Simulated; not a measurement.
A series of calculations on CH7FSSi

**1. Relaxation**

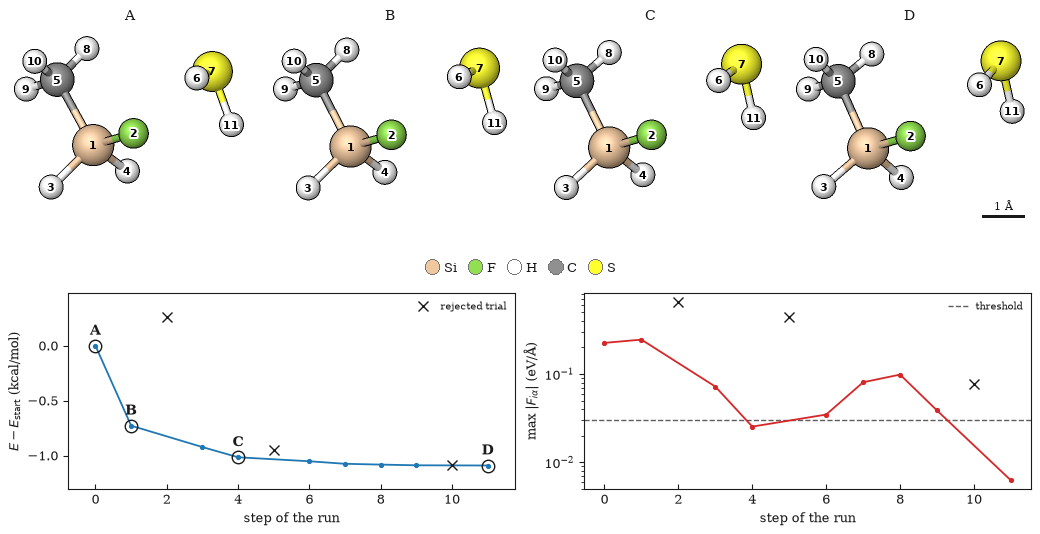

Frames of a relaxation of CH7FSSi, marked on the history of the run. The picture is a ball-and-stick view, seen at a tilt.

The run was meant to prepare an end point of a later path (reaction) calculation, from a guessed geometry; whether the relaxed structure still is that end point isn't judged here.

Level of theory: RKS revPBE-D4/def2-SVP. Set-up: no spin polarisation; force threshold 0.03 eV/Å; at most 50 steps.

Q: Describe the path.

A: The largest move after the best rigid fit is that of H11, 0.45 Å. Largest moves by element: H 0.45 Å, S 0.38 Å, Si 0.16 Å, F 0.10 Å, C 0.06 Å. Some distances before and after: Si1–F2 1.671 → 1.661 Å, Si1–H4 1.500 → 1.504 Å. After 8 accepted moves (11 points after the start) the energy has fallen by 1.09 kcal/mol. The largest force component goes from 0.23 to 0.0062 eV/Å. The line search rejected the trial steps at points 2, 5, 10 of the run, counted from 0. The forces were under the threshold at step 4 (counted from 0), but the run went on from there. From step 0 to 1: S7 moves most (0.19 Å), energy −0.73 kcal/mol. From step 1 to 4: H11 moves most (0.18 Å), energy −0.29 kcal/mol. From step 4 to 11: H11 moves most (0.22 Å), energy −0.07 kcal/mol.

```tsv
step	E − E(0), kcal/mol	largest force component, eV/Å	note
0	0.00	0.2255	
1	-0.73	0.2456	
2	0.27	0.6604	rejected
3	-0.92	0.0721	
4	-1.02	0.0254	
5	-0.95	0.4418	rejected
6	-1.05	0.0348	
7	-1.07	0.0808	
8	-1.08	0.0986	
9	-1.09	0.0387	
10	-1.08	0.0773	rejected
11	-1.09	0.0062
```

**2. Relaxation**

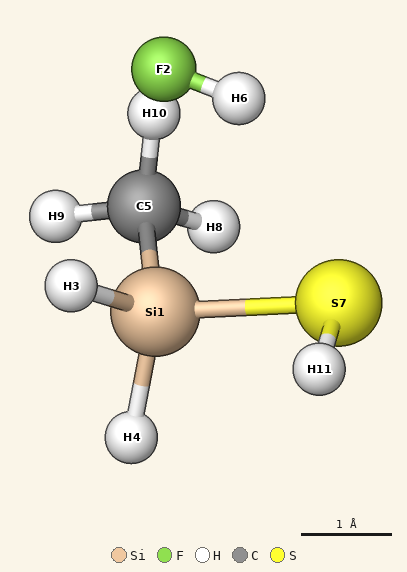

CH₇FSSi, before the relaxation. The picture is a ball-and-stick view, seen from a free direction.

The run was meant to prepare an end point of a later path (reaction) calculation, from a guessed geometry; whether the relaxed structure still is that end point isn't judged here.

Computed with RKS revPBE-D4/def2-SVP.

The input:
```yaml
crystal:
  periodic: [false, false, false]
  atoms:
    - { symbol: Si, position_ang: [-0.780253, 0.261364, -0.244128] }
    - { symbol: F, position_ang: [2.111859, 0.097653, -0.981943] }
    - { symbol: H, position_ang: [-0.406084, 0.519371, -1.673796] }
    - { symbol: H, position_ang: [-2.279533, 0.377574, -0.149004] }
    - { symbol: C, position_ang: [-0.220592, -1.405928, 0.429071] }
    - { symbol: H, position_ang: [2.098915, 0.787964, -0.3759] }
    - { symbol: S, position_ang: [0.092105, 1.772748, 1.049106] }
    - { symbol: H, position_ang: [-0.459827, -1.488739, 1.508363] }
    - { symbol: H, position_ang: [-0.748958, -2.22238, -0.104511] }
    - { symbol: H, position_ang: [0.868482, -1.524438, 0.277928] }
    - { symbol: H, position_ang: [-0.276113, 2.82471, 0.264714] }
basis:
  gaussian: { orbitals: def2-SVP }
hamiltonian:
  xc: revpbe
  dispersion: d4
relax:
  f_tol: 0.03
  max_steps: 50
```

Launched with:
```bash
dft run input.yaml --threads 2 --pin off --max-ram 3072MiB --backend cpu --events-out ev --progress --plain --runs-dir out
```

### Predict the outcome.

The energy falls by 3.40 kcal/mol in 7 accepted moves (10 points after the start). The largest force component goes from 0.99 to 0.028 eV/Å. The line search rejected the trial steps at points 3, 5, 8 of the run, counted from 0. The largest move after the best rigid fit is that of F2, 0.31 Å. By element the largest moves are F 0.31 Å, H 0.29 Å, S 0.19 Å, Si 0.10 Å, C 0.05 Å. Near-neighbour distances that change, for instance: F2–H6 0.919 → 0.954 Å, Si1–S7 2.172 → 2.204 Å. Bond angles that change, for instance: H4–Si1–C5 110.0° → 112.5°. Cost: 16 s on 2 threads of Intel(R) Xeon(R) Platinum 8488C (Sapphire Rapids), with other jobs on the host, peak memory 0.17 GiB.

Final geometry:

```xyz
11

Si   -0.8745    0.2271   -0.2439
F     2.3144    0.2411   -0.7925
H    -0.5986    0.4554   -1.7007
H    -2.3476    0.4105    0.0020
C    -0.2393   -1.4258    0.3864
H     1.8872    0.8483   -0.1932
S     0.2289    1.7349    0.9253
H    -0.4288   -1.5375    1.4729
H    -0.7325   -2.2654   -0.1447
H     0.8506   -1.4659    0.1944
H    -0.0598    2.7772    0.0940
```

After the run, drawn alike:

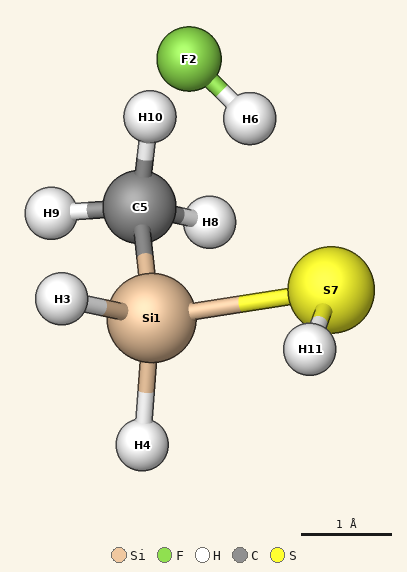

Limits of the set-up: the start holds two separate molecules, 2.4 Å apart at their closest, whose relative position is a soft coordinate.

**3. Path**

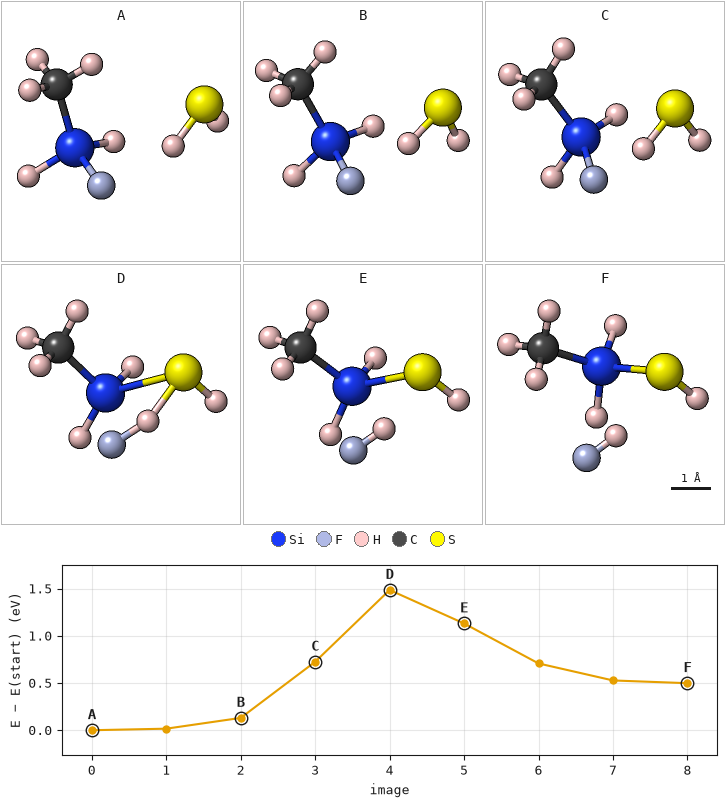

NEB run on CH7FSSi, made up at the start of CH$_{5}$FSi and H₂S. Images are numbered from 0 (start) to 8 (end). Frames A to F are images 0, 2, 3, 4, 5, 8. A ball-and-stick model, seen at a tilt.

Computed with RKS revPBE-D4/def2-SVP. Run with 7 movable images; climbing image; force threshold 0.05 eV/Å; iteration limit 60; starting path through a guess of the saddle point.

### What happens along the path, and what is the barrier?

Breaking: H–S (1.36 → 2.19 Å), F–Si (1.66 → 3.24 Å). Forming: F–H (2.23 → 0.95 Å), S–Si (3.89 → 2.20 Å). The highest point, image 4, lies 1.49 eV above the start and 0.99 eV above the end; the end is at +0.50 eV relative to the start. The band converged in 20 iterations. The largest component of the band force went from 3.5 to 0.04 eV/Å. The climbing image converged on the top of the path. Its vibrational analysis gives one imaginary mode (531i cm⁻¹), as a transition state must have.

Limits of the set-up: the start holds two separate molecules, 2.2 Å apart at their closest, whose relative position is a soft coordinate.
